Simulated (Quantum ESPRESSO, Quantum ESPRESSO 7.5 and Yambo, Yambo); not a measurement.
# Excitons of GeH (chair-type functionalised monolayer) on ever denser meshes

Aim: follow the lowest exciton of GeH (chair-type functionalised monolayer) as the mesh is refined.

Calculated with Quantum ESPRESSO 7.5 and Yambo 5.3.0; PBE and many-body steps on it, plane waves.

## Step 1: Starting point

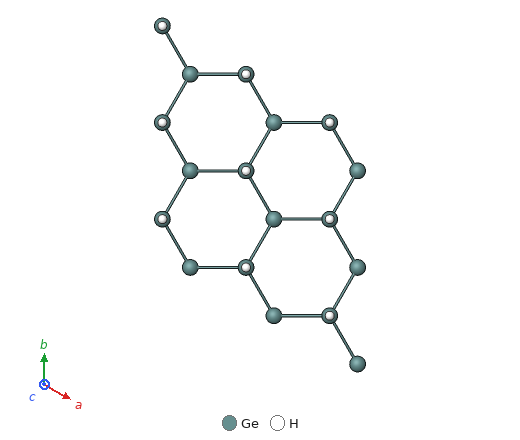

The cell as given, from above (germanium teal, hydrogen white). 3×3×1 cells are drawn.

The cell holds 4 atoms: 2 Ge and 2 H. Its edges and angles: a = 4.071 Å, b = 4.071 Å, c = 17.000 Å, α = 90.0°, β = 90.0°, γ = 120.0°. Vacuum lies along c.

The structure was relaxed with PBE. The runs that relaxed it are not among those shown.

## Step 2: Empty states on the mesh, 6×6×1 mesh, 92 bands

This step: Quantum ESPRESSO 7.5; DFT, PBE, plane waves, norm-conserving pseudopotentials.

The sums over transitions need many empty states on a uniform mesh; this step solves for them.

pw.in

```
&control
  calculation = 'nscf'
  prefix = 'x'
  outdir = 'o'
  pseudo_dir = 'pseudo'
/
&system
  ibrav = 0
  nat = 4
  ntyp = 2
  ecutwfc = 116.0
  nbnd = 92
  force_symmorphic = .true.
/
&electrons
  conv_thr = 1e-9
  electron_maxstep = 80
  diago_full_acc = .true.
  diago_thr_init = 5e-6
/
ATOMIC_SPECIES
  Ge 72.63 Ge.upf
  H 1.008 H.upf
CELL_PARAMETERS angstrom
  4.0708848731 0.0000000002 0.0000000000
  -2.0354424367 3.5254897158 0.0000000000
  0.0000000000 0.0000000000 17.0000000000
ATOMIC_POSITIONS crystal
  Ge 0.3333333333 0.6666666667 0.5216105832
  Ge 0.6666666667 0.3333333333 0.4783894168
  H 0.3333333333 0.6666666667 0.6128565577
  H 0.6666666667 0.3333333333 0.3871434423
K_POINTS automatic
  6 6 1 0 0 0
```

Started as:

```sh
> OMP_NUM_THREADS=1 mpirun -n 4 pw.x -nk 4 -in pw.in > pw.out
```

The log of the run:

```text
Program PWSCF v.7.5 starts

     This program is part of the open-source Quantum ESPRESSO suite
     for quantum simulation of materials; please cite
         "P. Giannozzi et al., J. Phys.:Condens. Matter 21 395502 (2009);
         "P. Giannozzi et al., J. Phys.:Condens. Matter 29 465901 (2017);
         "P. Giannozzi et al., J. Chem. Phys. 152 154105 (2020);
     in publications or presentations arising from this work. More details at

     Atomic positions and unit cell read from directory:
     o/x.save/

     Message from routine setup:
[...]
-165.0921-165.0911-112.2402-112.2383-112.2327-112.2306-112.1930-112.1927
[...]
20.2642  20.3884  20.7876  21.0256  21.2860  21.4056  21.4343  21.9127
    22.0525  22.2533  22.3111  22.4107  22.6276  22.6701  23.5140  23.7287
    23.8135  24.2506  24.5446  24.9983

          k = 0.0000-0.5774 0.0000 ( 34740 PWs)   bands (ev):

     [... further k-points ...]

     highest occupied, lowest unoccupied level (ev):    -2.0911   -1.0819

     XML data file, pseudopotentials, collected wavefunctions

=------------------------------------------------------------------------------=
   JOB DONE.
=------------------------------------------------------------------------------=
```

Run time: 44 s. Hardware: 4 MPI ranks of Arm Neoverse V2, shared host; peak memory 1.6 GiB.

Numbers from this step:

- gap: 1.009 eV
- k of the valence top: 0, 0, 0
- k of the conduction bottom: 0, 0, 0
- least direct gap: 1.009 eV
- k points computed: 7
- lowest point of the top converged band, above the valence top: 25.96 eV

On this mesh the gap is 1.009 eV.

The density comes from a self-consistent run that is not shown.

## Step 3: Conversion and set-up

This step: Yambo 5.3.0; conversion and set-up on PBE, plane waves, norm-conserving pseudopotentials.

The states are converted to the many-body program's format and the q mesh is built.

Started as:

```sh
> (cd o/x.save; p2y > p2y.log; mv SAVE ../..); yambo > setup.log
```

The log of the run:

```text
 Yambo, version 5.3.0

 [02] CORE Variables Setup
 =========================

  [02.01] Unit cells
  ==================

  Cell kind             :  HCP
  Atoms in the cell     :  Ge  H
  number of Ge atoms    :  2
  number of H  atoms    :  2

  List of atomic masses
  Mass of Ge    :  72.63000
  Mass of H     :  1.008000

  List of atomic coordinates    : [cc]
  Ge1       : -0.57362E-09   4.4415       16.757      order 1
  Ge2       :   3.84643   2.22074  15.36842  order 2
  H1       : -0.57362E-09   4.4415       19.688      order 3
[...]
BZ  Q-points                                      :   36

 K/Q-points units:
 rlu = crystal or reduced units; cc = cartesian coordinates; iku = interal k-units

 Q [1]          [rlu]:  0.000000  0.000000  0.000000
 Q [2]          [rlu]:  0.20208E-16  0.16667       0.0000
 Q [3]          [rlu]:  0.40416E-16  0.33333       0.0000
 Q [4]          [rlu]: -0.60624E-16 -0.50000       0.0000
 Q [5]          [rlu]:  0.166667  0.166667  0.000000
 Q [6]          [rlu]:  0.166667  0.333333  0.000000
 Q [7]          [rlu]:  0.333333  0.333333  0.000000

  [03.01] X indexes
  =================

   [03.01.01] Sigma indexes
   ========================

 [06] Game Over & Game summary
```

## Step 4: Screening and self-energy, 6×6×1 mesh, 92 bands, screening to 88.4 eV

Now the one-shot GW correction: screening in the RPA, then the self-energy of the levels asked for.

This step: G0W0 on PBE, plane waves, norm-conserving pseudopotentials.

gw1.in

```
HF_and_locXC
gw0
dyson
ppa
em1d
rim_cut
rim_w
RandQpts= 3000000
RandGvec= 100 RL
CUTGeo= "slab z"
RandGvecW= 9 RL
EXXRLvcs= 116 Ry
VXCRLvcs= 464 Ry
Chimod= "HARTREE"
% BndsRnXp
 1 | 92 |
%
NGsBlkXp= 6.5 Ry
% LongDrXp
 1 | 1 | 0 |
%
% GbndRnge
 1 | 92 |
%
DysSolver= "n"
ExtendOut
PPAPntXp= 27.21138 eV
% QPkrange
 1 | 1 | 22 | 25 |
%
```

Started as:

```sh
> OMP_NUM_THREADS=2 mpirun -n 2 yambo -F gw1.in -J gw1 -C gw1 > gw1.log
```

The log of the run:

```text
 Yambo, version 5.3.0

 [02] CORE Variables Setup
 =========================

  [... cell, symmetries and grids as in the set-up ...]

  [02.05] Energies & Occupations
  ==============================

  [X] === General ===
  [X] Electronic Temperature                        :  0.000000  0.000000 [eV K]
  [X] Bosonic    Temperature                        :  0.000000  0.000000 [eV K]
  [X] Finite Temperature mode                       : no
  [X] El. density                                   :  0.18854E+24 [cm-3]
[...]
Sc bands terminator                              : no
  Sx RL components                                 :   34749

  QP @ state[ 1 ] K range                          :  1  1
  QP @ state[ 1 ] b range                          :  22  25
  GF energies kind                                 : Perdew, Burke & Ernzerhof(X)+Perdew, Burke & Ernzerhof(C)
  GF WF`s kind                                     : Perdew, Burke & Ernzerhof(X)+Perdew, Burke & Ernzerhof(C)
  Xs energies kind                                 : Perdew, Burke & Ernzerhof(X)+Perdew, Burke & Ernzerhof(C)
  Xs WF`s kind                                     : Perdew, Burke & Ernzerhof(X)+Perdew, Burke & Ernzerhof(C)

 [14] Game Over & Game summary
```

This step gave:

- G0W0 gap on the points computed: 2.126 eV
- starting gap on the mesh: 1.009 eV
- k of the valence top: 0, 0, 0
- k of the conduction bottom: 0, 0, 0
- least direct G0W0 gap on the computed points: 2.126 eV

The gap on the mesh goes from 1.01 eV to 2.13 eV, a correction of +1.12 eV.

The gap opens by 1.117 eV; the next steps shift the empty bands rigidly by 1.117 eV. The exciton steps add spin-orbit coupling, which this shift does not hold.

## Step 5: Empty states on the mesh, 6×6×1 mesh, 104 bands

This step: Quantum ESPRESSO 7.5; DFT, PBE with spin-orbit coupling, plane waves, norm-conserving pseudopotentials.

pw.in: that of step 2 with these lines changed.

```diff
@@ -11,4 +11,6 @@
   ecutwfc = 116.0
-  nbnd = 92
+  nbnd = 104
   force_symmorphic = .true.
+  noncolin = .true.
+  lspinorb = .true.
 /
```

Started as:

```sh
> OMP_NUM_THREADS=1 mpirun -n 4 pw.x -nk 4 -in pw.in > pw.out
```

The log of the run:

```text
[banner, memory and clock lines left out]
Program PWSCF v.7.5 starts

     Atomic positions and unit cell read from directory:
     o/x.save/

     Message from routine setup:
     using ibrav=0 with symmetry is DISCOURAGED, use correct ibrav instead

     G-vector sticks info

     bravais-lattice index     =            0
     lattice parameter (alat)  =       7.6929  a.u.
     unit-cell volume          =    1646.4699 (a.u.)^3
     number of atoms/cell      =            4
     number of atomic types    =            2
     number of electrons       =        46.00
[...]
k =-0.0000 0.3849 0.0000 ( 34745 PWs)   bands (ev):

  -165.0330-165.0330-165.0321-165.0321-115.0677-115.0677-115.0647-115.0647
  -110.8074-110.8074-110.8020-110.8020-110.7769-110.7769-110.7749-110.7749
[...]
11.7009  11.7009  12.0105  12.0105  12.1659  12.1659  12.4943  12.4943
    12.7566  12.7566  13.0934  13.0934  13.2491  13.2491  13.6216  13.6217

          k = 0.0000-0.5774 0.0000 ( 34740 PWs)   bands (ev):

     [... further k-points ...]

     highest occupied, lowest unoccupied level (ev):    -1.9962   -1.0787

     XML data file, pseudopotentials, collected wavefunctions
```

Elapsed: 1.7 min, on 4 MPI ranks; peak memory 3.1 GiB.

This step gave:

| Quantity | Value |
| --- | --- |
| gap | 0.9175 eV |
| k of the valence top | 0, 0, 0 |
| k of the conduction bottom | 0, 0, 0 |
| least direct gap | 0.9175 eV |
| k points computed | 7 |
| lowest point of the top converged band, above the valence top | 15.09 eV |

On this mesh the gap is 0.918 eV.

The density comes from a self-consistent run that is not shown, made with spin-orbit coupling and fully relativistic files.

## Step 6: Conversion and set-up

This step: Yambo 5.3.0; conversion and set-up on PBE with spin-orbit coupling, plane waves, norm-conserving pseudopotentials.

Started as:

```sh
> (cd o/x.save; p2y > p2y.log; mv SAVE ../..); yambo > setup.log
```

The log of the run:

```text
 Yambo, version 5.3.0

 [02] CORE Variables Setup
 =========================

  [02.01] Unit cells
  ==================

  Cell kind             :  HCP
  Atoms in the cell     :  Ge  H
  number of Ge atoms    :  2
  number of H  atoms    :  2

  List of atomic masses
  Mass of Ge    :  72.63000
  Mass of H     :  1.008000

  List of atomic coordinates    : [cc]
  Ge1       : -0.57362E-09   4.4415       16.757      order 1
  Ge2       :   3.84643   2.22074  15.36842  order 2
  H1       : -0.57362E-09   4.4415       19.688      order 3
[...]
BZ  Q-points                                      :   36

 K/Q-points units:
 rlu = crystal or reduced units; cc = cartesian coordinates; iku = interal k-units

 Q [1]          [rlu]:  0.000000  0.000000  0.000000
 Q [2]          [rlu]:  0.20208E-16  0.16667       0.0000
 Q [3]          [rlu]:  0.40416E-16  0.33333       0.0000
 Q [4]          [rlu]: -0.60624E-16 -0.50000       0.0000
 Q [5]          [rlu]:  0.166667  0.166667  0.000000
 Q [6]          [rlu]:  0.166667  0.333333  0.000000
 Q [7]          [rlu]:  0.333333  0.333333  0.000000

  [03.01] X indexes
  =================

   [03.01.01] Sigma indexes
   ========================

 [06] Game Over & Game summary
```

(Part 1 of 4 ends here.)

[Paths, hosts, dates, memory and timing lines, banners, echoed tables and standing remarks are left out of the program output.]

[Logs are printed without paths, hosts, clocks, repeated set-up lines and the standing remarks that a program may print on its own settings, such as how far it seeks lower states.]

[Runs of the session that timed out or met a known fault of the program may be left out.]

[Hosts, paths, dates, database ids (printed as entryN), source tags and the programs' standing remarks are cut or masked in the printed files.]
